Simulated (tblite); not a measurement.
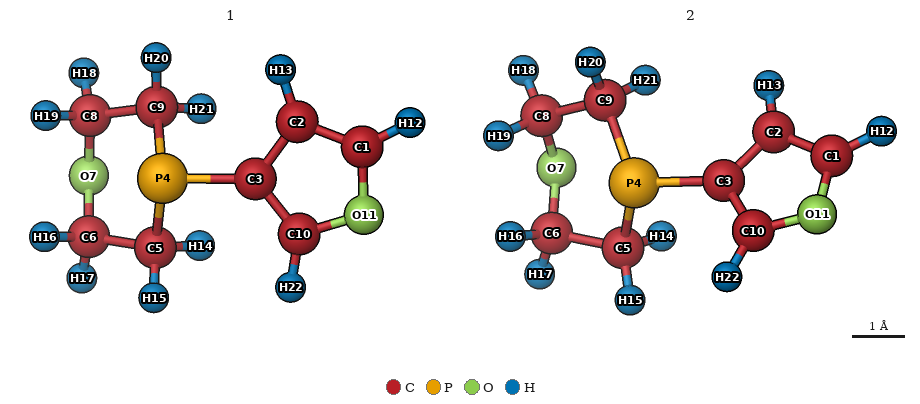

Two geometries of C8H11O2P, drawn at one scale. One is the start of a relaxation, the other its converged end. A ball-and-stick model, seen at a tilt.

The calculation used tblite, GFN2-xTB geometry optimisation, gas phase. 

> Which of the two is the end point?

Structure 1 is the relaxed one. H22 moves most after the best rigid fit: 1.52 Å. By element the largest moves are H 1.52 Å, C 0.86 Å, O 0.79 Å, P 0.40 Å. Among the contacts that change: C2–C3 1.373 → 1.426 Å, C10–O11 1.297 → 1.342 Å, C5–H14 1.133 → 1.093 Å, C6–H16 1.138 → 1.102 Å. Among the angles between lasting bonds that change: C3–P4–C9 113.0° → 98.5°, C3–P4–C5 110.8° → 99.0°, C5–P4–C9 105.3° → 93.8°. Groups turn about C3–P4 by about 55°, C6–O7 by about 20°. After 139 geometry steps the energy has fallen by 25.5 kcal/mol.

The GFN2-xTB geometry optimisation behind this (22 atoms in its input) took 1.2 s of wall time on one thread of Intel Xeon 6975P-C, with a peak memory of 0.18 GiB. The host was shared, so the time is rough.
